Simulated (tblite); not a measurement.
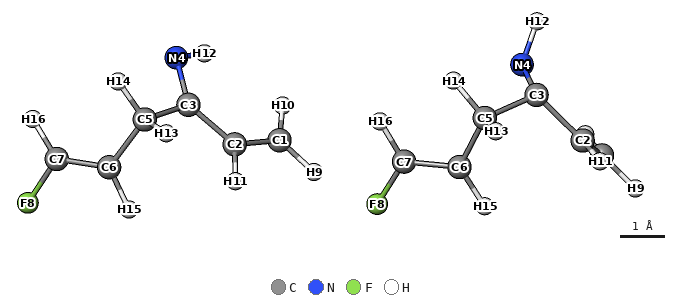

Two geometries of C6H8FN (charge −1, multiplicity 2), drawn at one scale. One is the start of a relaxation, the other its converged end. A ball-and-stick model, seen at a tilt.

Method: GFN2-xTB geometry optimisation, gas phase in tblite 0.8.0. 

> Which of the two is the end point?

The left one is the relaxed one. The energy falls by 46.4 kcal/mol in 102 geometry steps. H10 moves most after the best rigid fit: 1.11 Å. Largest moves by element: H 1.11 Å, C 0.54 Å, F 0.30 Å, N 0.29 Å. Some distances before and after: C3–N4 1.426 → 1.320 Å, C2–C3 1.508 → 1.416 Å, C1–C2 1.321 → 1.370 Å, C7–H16 1.115 → 1.076 Å. Bond angles that change, for instance: C2–C3–N4 113.3° → 128.7°, F8–C7–H16 119.8° → 111.5°, C6–C7–H16 118.5° → 126.8°.

Time and hardware: the GFN2-xTB geometry optimisation behind this (16 atoms in its input) took 0.6 s on one thread of Arm Neoverse V1, with a peak memory of 0.18 GiB. The host was shared with other jobs, which can slow a run.
